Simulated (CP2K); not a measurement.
# BIF2 (difluoroiodoborane): GFN1-xTB

What is the energy difference between two shapes of BIF2 (difluoroiodoborane) at GFN1-xTB? The job is set up through an ASE script.

The calculation is run with CP2K 2026.2.

4 further runs of the same task are left out: 4 set aside as unsound or not needed.

## (1) The molecule

BIF2: 4 atoms, total charge 0, spin state singlet. SMILES: `FB(F)I`. The shape is that of a GFN2-xTB optimisation.

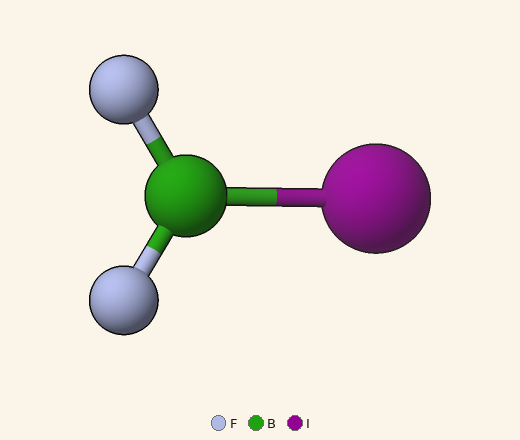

The structure, seen from a chosen angle (fluorine light blue, boron green, iodine purple).

## (2) Energy and gradient at GFN1-xTB

calc.py

```python
import numpy as np
from ase import Atoms
from ase.calculators.cp2k import CP2K

atoms = Atoms(['F', 'B', 'F', 'I'],
              positions=[(0.263590, -1.368240, 0.196830),
                         (-0.102310, -0.121000, 0.084240),
                         (-1.235020, 0.208760, 0.641380),
                         (1.073740, 1.280490, -0.922450)])
atoms.set_cell([18.3, 18.6, 17.6])
atoms.center()
cp2k_input = """
&FORCE_EVAL
   METHOD QUICKSTEP
   &DFT
      # Quickstep
      &QS
         METHOD XTB
         EPS_DEFAULT 1.0E-10
         &XTB
            GFN_TYPE 1
            CHECK_ATOMIC_CHARGES F
         &END XTB
      &END QS
      &POISSON
         PERIODIC NONE
         POISSON_SOLVER ANALYTIC
      &END POISSON
      # self-consistent field
      &SCF
         SCF_GUESS ATOMIC
         EPS_SCF 1.0E-07
         MAX_SCF 40
         &OT
            MINIMIZER DIIS
            PRECONDITIONER FULL_ALL
         &END OT
         &OUTER_SCF
            EPS_SCF 1.0E-07
            MAX_SCF 10
         &END OUTER_SCF
      &END SCF
      &PRINT
         &MOMENTS
            PERIODIC F
            REFERENCE COM
            MAX_MOMENT 1
         &END MOMENTS
         &MO_CUBES
            NLUMO 3
            NHOMO -1
            WRITE_CUBE F
         &END MO_CUBES
         &HIRSHFELD OFF
         &END HIRSHFELD
      &END PRINT
   &END DFT
   &SUBSYS
   &END SUBSYS
&END FORCE_EVAL
"""
calc = CP2K(command="cp2k.psmp -s", label="run", inp=cp2k_input, basis_set=None, basis_set_file=None, potential_file=None, pseudo_potential=None, xc=None, cutoff=None, max_scf=None, charge=None, uks=False,
            force_eval_method=None, print_level="LOW", poisson_solver=None, stress_tensor=False)
atoms.calc = calc
print("E / eV:", round(atoms.get_potential_energy(), 6))
forces = atoms.get_forces()
print(np.array2string(forces, precision=5, suppress_small=True))
print("largest force / (eV/A): %.4f" % np.linalg.norm(forces, axis=1).max())
```

Launch:

```console
$ OMP_NUM_THREADS=1 python calc.py
```

The log of the run:

```text
E / eV: -428.620439
[[ 0.17428 -1.08966  0.16776]
 [ 0.23485  0.27364 -0.17812]
 [-0.98379  0.1288   0.51134]
 [ 0.57466  0.68722 -0.50098]]
largest force / (eV/A): 1.1162
```

run.out, shortened:

```text
CP2K| version string:                                       CP2K version 2026.2
[...]
 GLOBAL| Method name                                                        CP2K
[...]
 GLOBAL| Run type                                                   ENERGY_FORCE
[...]
 *** WARNING in qs_kind_types.F:2330 :: Information provided in the input ***
 *** file regarding BASIS for KIND <F> will be ignored!                   ***
 *** WARNING in qs_kind_types.F:2330 :: Information provided in the input ***
 *** file regarding BASIS for KIND <B> will be ignored!                   ***
 *** WARNING in qs_kind_types.F:2330 :: Information provided in the input ***
 *** file regarding BASIS for KIND <I> will be ignored!                   ***
[...]
                             - Atoms:                                          4
[...]
                             - Spherical basis functions:                     21
[...]
 Number of electrons:                                                         24
[...]
     1 OT DIIS     0.15E+00    0.0     0.14277111       -15.6231299663 -1.56E+01
[...]
    15 OT DIIS     0.15E+00    0.0     0.00000006       -15.7515120016 -2.61E-13
  *** SCF run converged in    15 steps ***
[...]
 TB_DIPOLE| Moment [Debye]          0.83359153       0.99833800      -0.73166529
 TB_DIPOLE| Derivative [a.u.]       0.00000000       0.00000000       0.00000000
[...]
 ENERGY| Total FORCE_EVAL ( QS ) energy [hartree]            -15.751512001572037
[...]
```

Run time: 1 s. Hardware: 1 thread of Arm Neoverse V1, shared host.

## (3) The distorted shape, same level

calc.py

```python
import numpy as np
from ase import Atoms
from ase.calculators.cp2k import CP2K

atoms = Atoms(['F', 'B', 'F', 'I'],
              positions=[(0.189159, -1.330451, 0.184621),
                         (-0.078210, -0.186010, 0.067853),
                         (-1.171505, 0.224787, 0.608200),
                         (1.019374, 1.272861, -0.875883)])
atoms.set_cell([18.2, 18.6, 17.5])
atoms.center()
cp2k_input = """
&FORCE_EVAL
 METHOD Quickstep
 &DFT
  &QS
   METHOD XTB
   EPS_DEFAULT 1.0E-10
   &XTB
    GFN_TYPE 1
    CHECK_ATOMIC_CHARGES F
   &END XTB
  &END QS
  &POISSON
   PERIODIC NONE
   POISSON_SOLVER ANALYTIC
  &END POISSON
  &SCF
   SCF_GUESS ATOMIC
   EPS_SCF 1.0E-07
   MAX_SCF 40
   &OT
    MINIMIZER DIIS
    PRECONDITIONER FULL_ALL
   &END OT
   &OUTER_SCF
    EPS_SCF 1.0E-07
    MAX_SCF 10
   &END OUTER_SCF
  &END SCF
  &PRINT
   &MOMENTS
    PERIODIC F
    REFERENCE COM
    MAX_MOMENT 1
   &END MOMENTS
   &MO_CUBES
    NLUMO 3
    NHOMO -1
    WRITE_CUBE F
   &END MO_CUBES
   &HIRSHFELD OFF
   &END HIRSHFELD
  &END PRINT
 &END DFT
 &SUBSYS
 &END SUBSYS
&END FORCE_EVAL
"""
cp2k = CP2K(command="cp2k.psmp -s", label="calc", inp=cp2k_input, basis_set=None, basis_set_file=None, potential_file=None, pseudo_potential=None, xc=None, cutoff=None, max_scf=None, charge=None, uks=False,
            force_eval_method=None, print_level="LOW", poisson_solver=None, stress_tensor=False)
atoms.calc = cp2k
print("E / eV:", round(atoms.get_potential_energy(), 6))
forces = atoms.get_forces()
print(np.array2string(forces, precision=5, suppress_small=True))
print("largest force / (eV/A): %.4f" % np.linalg.norm(forces, axis=1).max())
```

Launch:

```console
$ OMP_NUM_THREADS=1 python calc.py
```

The log of the run:

```text
E / eV: -427.894437
[[ 2.34718 -9.49954  0.85745]
 [-1.16563  7.2008  -0.98986]
 [-2.70042  0.71336  1.36616]
 [ 1.51887  1.58538 -1.23375]]
largest force / (eV/A): 9.8227
```

calc.out, shortened:

```text
CP2K| version string:                                       CP2K version 2026.2
[...]
 GLOBAL| Method name                                                        CP2K
[...]
 GLOBAL| Run type                                                   ENERGY_FORCE
[...]
 *** WARNING in qs_kind_types.F:2330 :: Information provided in the input ***
 *** file regarding BASIS for KIND <F> will be ignored!                   ***
 *** WARNING in qs_kind_types.F:2330 :: Information provided in the input ***
 *** file regarding BASIS for KIND <B> will be ignored!                   ***
 *** WARNING in qs_kind_types.F:2330 :: Information provided in the input ***
 *** file regarding BASIS for KIND <I> will be ignored!                   ***
[...]
                             - Atoms:                                          4
[...]
                             - Spherical basis functions:                     21
[...]
 Number of electrons:                                                         24
[...]
     1 OT DIIS     0.15E+00    0.0     0.12711245       -15.6120873572 -1.56E+01
[...]
    14 OT DIIS     0.15E+00    0.0     0.00000008       -15.7248319085 -2.42E-13
  *** SCF run converged in    14 steps ***
[...]
 TB_DIPOLE| Moment [Debye]          0.95499549       0.25101603      -0.63120719
 TB_DIPOLE| Derivative [a.u.]       0.00000000       0.00000000       0.00000000
[...]
 ENERGY| Total FORCE_EVAL ( QS ) energy [hartree]            -15.724831908453156
[...]
```

Wall time 1 s (1 thread of Arm Neoverse V1, shared host).

## (4) Results

Level: GFN1-xTB.

| quantity | value |
| --- | --- |
| first shape: total energy | -15.75151 Eh |
| first shape: dipole moment (from atomic charges alone) | 1.49 D |
| first shape: HOMO energy | -11.94 eV |
| first shape: dispersion energy | -2.31 kJ/mol |
| distorted shape: total energy | -15.72483 Eh |
| distorted shape: dipole moment (from atomic charges alone) | 1.17 D |
| distorted shape: HOMO energy | -11.62 eV |
| distorted shape: dispersion energy | -2.32 kJ/mol |
| energy change with the atoms displaced | 0.726 eV |

**Reading.** With the atoms displaced the energy rises by 0.73 eV (16.7 kcal/mol). The first shape isn't relaxed at this level, so the change isn't measured from a minimum. The dipole (first shape) comes from point charges on the atoms alone, without atomic dipoles, so it is partial. The dipole (distorted shape) comes from point charges on the atoms alone, without atomic dipoles, so it is partial.
